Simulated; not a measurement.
```json
{"atom": "Si", "x (Å)": "-0.6471", "y (Å)": "-0.0674", "z (Å)": "-0.0330"}
{"atom": "H", "x (Å)": "-0.1442", "y (Å)": "0.2541", "z (Å)": "1.3582"}
{"atom": "C", "x (Å)": "-2.0799", "y (Å)": "-1.2412", "z (Å)": "0.1870"}
{"atom": "C", "x (Å)": "0.7621", "y (Å)": "-0.7748", "z (Å)": "-1.0202"}
{"atom": "H", "x (Å)": "-1.1071", "y (Å)": "1.2290", "z (Å)": "-0.5981"}
{"atom": "H", "x (Å)": "2.3414", "y (Å)": "2.1893", "z (Å)": "0.3059"}
{"atom": "F", "x (Å)": "2.7456", "y (Å)": "2.0302", "z (Å)": "-0.5204"}
{"atom": "H", "x (Å)": "0.7428", "y (Å)": "1.4542", "z (Å)": "1.6122"}
{"atom": "F", "x (Å)": "1.3695", "y (Å)": "2.1503", "z (Å)": "1.7139"}
{"atom": "H", "x (Å)": "-2.8658", "y (Å)": "-0.7953", "z (Å)": "0.8001"}
{"atom": "H", "x (Å)": "-2.5124", "y (Å)": "-1.4957", "z (Å)": "-0.7841"}
{"atom": "H", "x (Å)": "-1.7562", "y (Å)": "-2.1681", "z (Å)": "0.6659"}
{"atom": "H", "x (Å)": "0.4264", "y (Å)": "-1.0249", "z (Å)": "-2.0300"}
{"atom": "H", "x (Å)": "1.5787", "y (Å)": "-0.0536", "z (Å)": "-1.1017"}
{"atom": "H", "x (Å)": "1.1463", "y (Å)": "-1.6861", "z (Å)": "-0.5557"}
```

The reactant side of a reaction path; geometry: PBE0-D4/def2-TZVP.

Method: RKS PBE0-D4/def2-TZVPP.

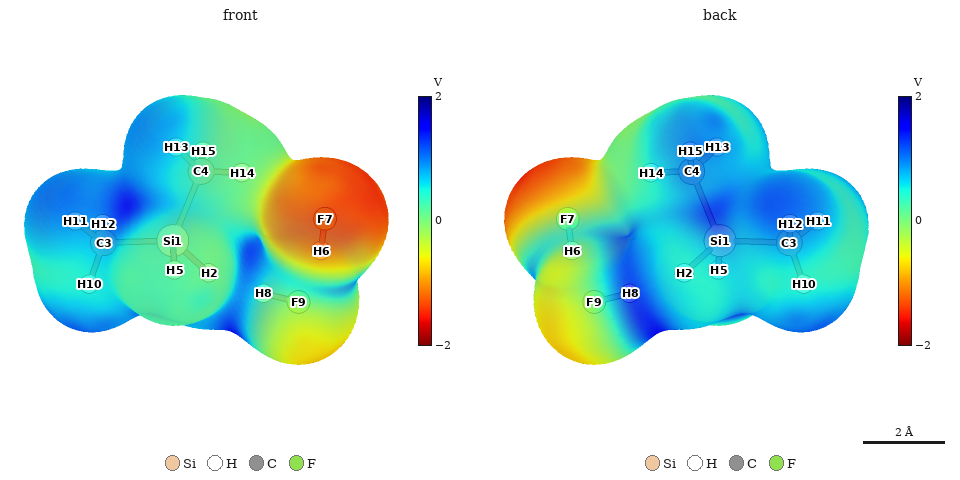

C₂H₈Si···HF···HF. The electrostatic potential painted on the density surface at 0.002 e/bohr³, seen from the front and from behind; the colour scale runs from red (negative) to blue (positive).

> Which sites attract a positive test charge, and which a negative one?

A positive charge is drawn to the negative regions and a negative charge to the positive ones. The most negative region (about −1.5 V, or −35 kcal/mol for a unit charge) lies over F7, the most positive (about +1.5 V, or +35 kcal/mol for a unit charge) over Si1 and H8.

A run of the PBE0-D4/def2-TZVPP calculation behind this (15 atoms in its input) took 3.3 s of wall time on 8 threads of Arm Neoverse N1. The command was `dft run in.yaml --threads 8 --pin off --events-out ev --progress --plain --max-ram 19148MiB`. The host was shared, and the program was a development build.
